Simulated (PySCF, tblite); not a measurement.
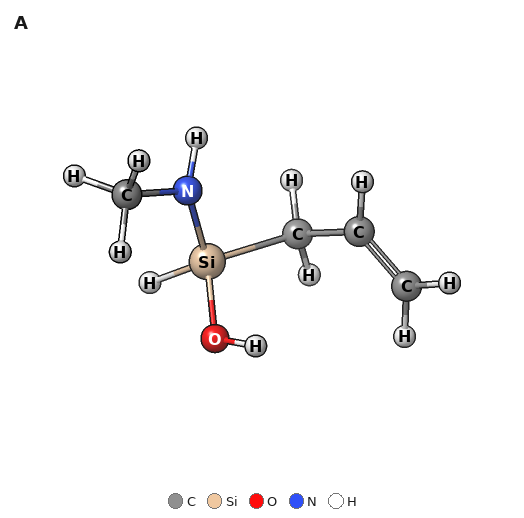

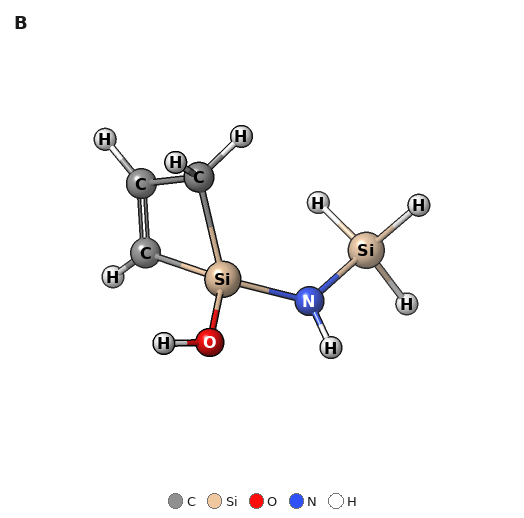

Two related species, optimised with GFN2-xTB; properties computed with PySCF 2.14.0. Both: charge 0, singlet.

Question. What are A and B?

Answer. A is C4H11NOSi (C=CC[Si@@H](O)NC), B is C3H9NOSi2 (O[Si@@]1(N[SiH3])C=CC1).

Compare them. With PBE0/pcSseg-1: dipole moment (D), HOMO–LUMO gap (eV), HOMO energy (Kohn–Sham orbital) (eV), shielding of N (ppm), Hirshfeld charge of N (e), IAO charge of N (e). With GFN2-xTB: mean N–H length (Å), mean N–Si length (Å).

```csv
quantity,A,B
dipole moment (D),1.74,0.99
HOMO–LUMO gap (eV),7.12,7.04
HOMO energy (Kohn–Sham orbital) (eV),−6.80,−7.15
shielding of N (ppm),230.5,254.0
Hirshfeld charge of N (e),−0.25,−0.33
IAO charge of N (e),−0.69,−0.95
mean N–H length (Å),1.009,1.006
mean N–Si length (Å),1.722,1.725
```

Each is one conformer, and GFN2-xTB frequency runs at these geometries show minima.

The geometry is semi-empirical. Around Si such bond lengths and angles can be off by a tenth of an ångström or more and by several degrees, and values that hang on the shape move with them.

Wall times with 16 to 18 atoms in the input: PBE0/pcSseg-1 NMR shielding in PySCF (2 runs), 43 to 50 s each. They ran on one thread of Arm Neoverse N1. Each time covers all that its run computed. The hosts were shared, so the times are rough.
